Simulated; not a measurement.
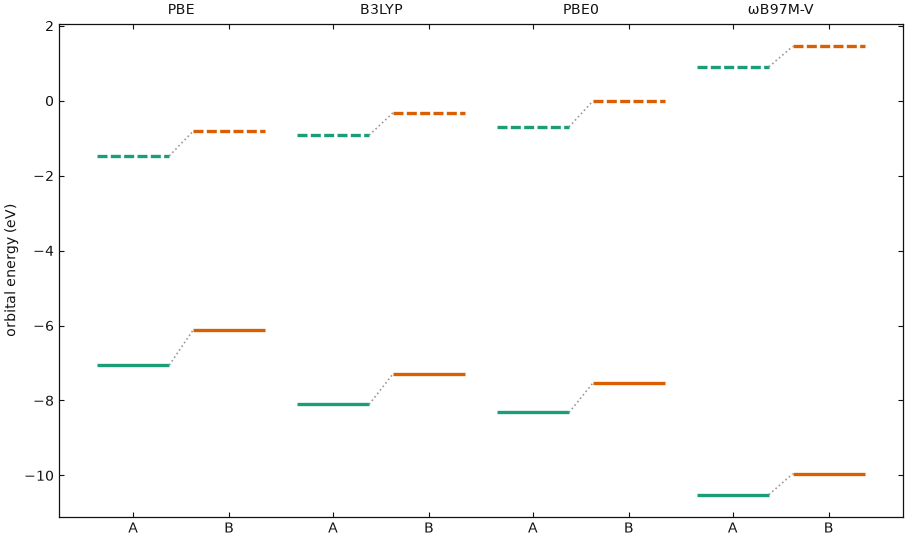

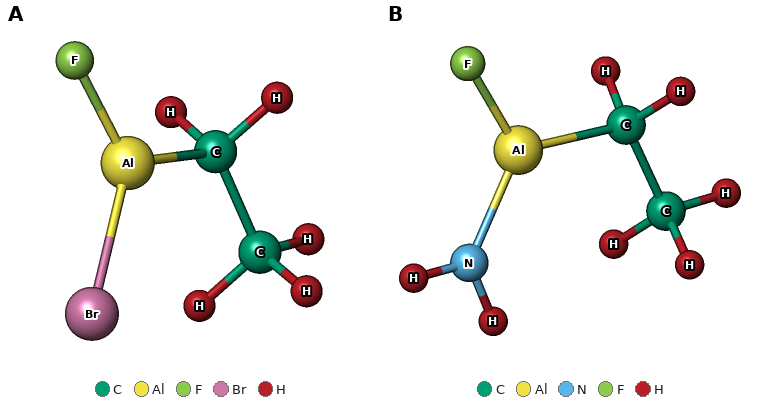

One change: A, C₂H₅AlBrF (SMILES C[CH2][Al]([F])[Br]), becomes B, C₂H₇AlFN (SMILES C[CH2][Al]([NH2])[F]). Br on Al is replaced by NH₂. HOMO (solid) and LUMO (dashed) computed in def2-TZVPP at PBE0-D4/def2-TZVP geometries, both minima by their frequencies, gas phase. Empty levels above zero depend strongly on the basis.

> What does the change do to HOMO and LUMO?

PBE: the HOMO rises by 0.94 eV, the LUMO rises by 0.66 eV, and the separation goes from 5.58 to 5.30 eV. B3LYP: the HOMO rises by 0.82 eV, the LUMO rises by 0.60 eV, and the separation goes from 7.18 to 6.97 eV. PBE0: the HOMO rises by 0.79 eV, the LUMO rises by 0.70 eV, and the separation goes from 7.62 to 7.53 eV. ωB97M-V: the HOMO rises by 0.56 eV, the LUMO rises by 0.55 eV, and the separation goes from 11.42 to 11.40 eV.

> Do the functionals agree on the effect?

They agree on the direction for both levels; the HOMO shift lies between 0.56 and 0.94 eV and the LUMO shift between 0.55 and 0.70 eV, while the separations themselves differ by up to 6.1 eV between functionals.

Known limits of this run: one conformer of each flexible molecule.
